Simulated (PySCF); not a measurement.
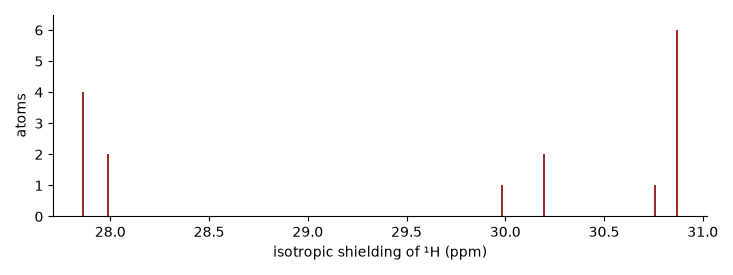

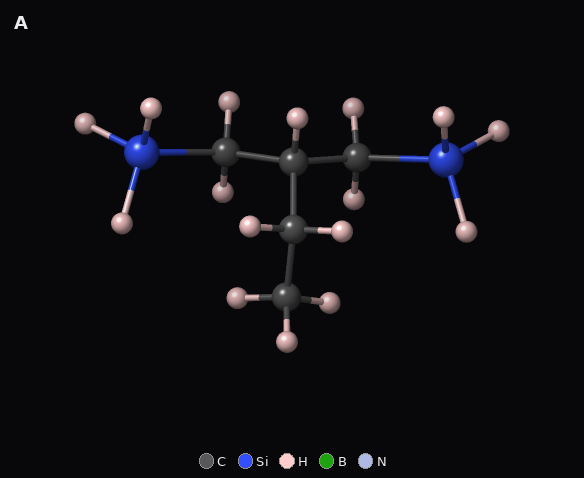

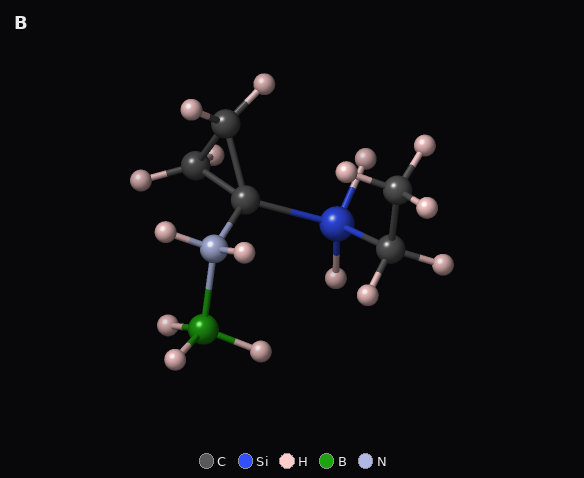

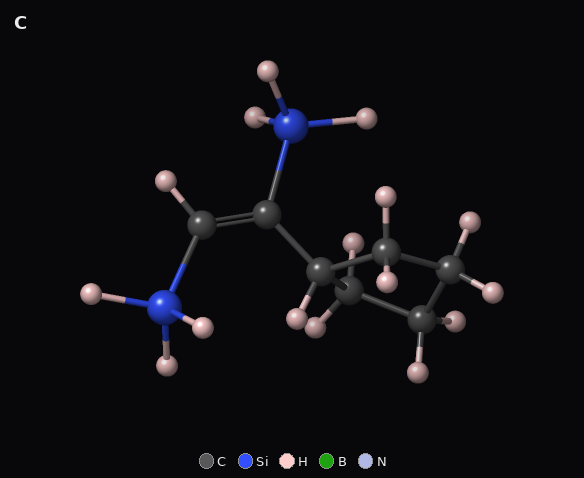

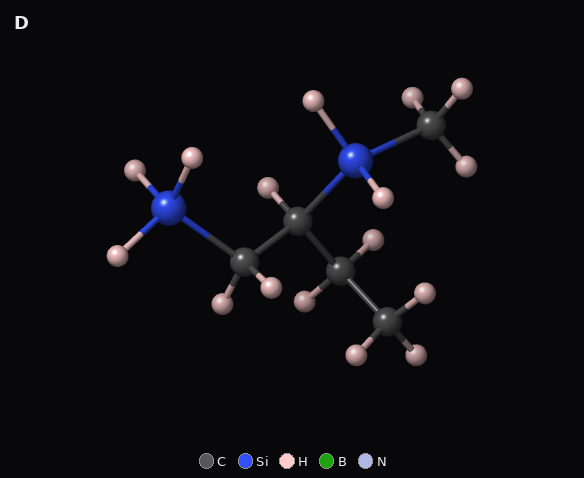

The sticks are computed shieldings of one of the molecules, for one fixed geometry (GFN2-xTB) with near-equal lines merged to their mean. Low shielding means a high chemical shift. Method: GIAO PBE0/pcSseg-1 NMR shielding, non-relativistic, gas phase (PySCF 2.14.0).

Which molecule gives this pattern?

Answer. A, `CCC(C[SiH3])C[SiH3]`. Its 16 H atoms give lines at 27.86 (4 atoms), 27.99 (2 atoms), 29.98, 30.20 (2 atoms), 30.76, 30.87 (6 atoms) ppm.

The geometry is semi-empirical. Around B, Si such bond lengths and angles can be off by a tenth of an ångström or more and by several degrees, and values that hang on the shape move with them.

Timing: 4 timed runs behind this (PBE0/pcSseg-1 NMR shielding; inputs of 23 to 25 atoms) took 33 to 63 s of wall time each, on one thread of Arm Neoverse V1 or Arm Neoverse V2. The hosts were shared, so the times are rough.
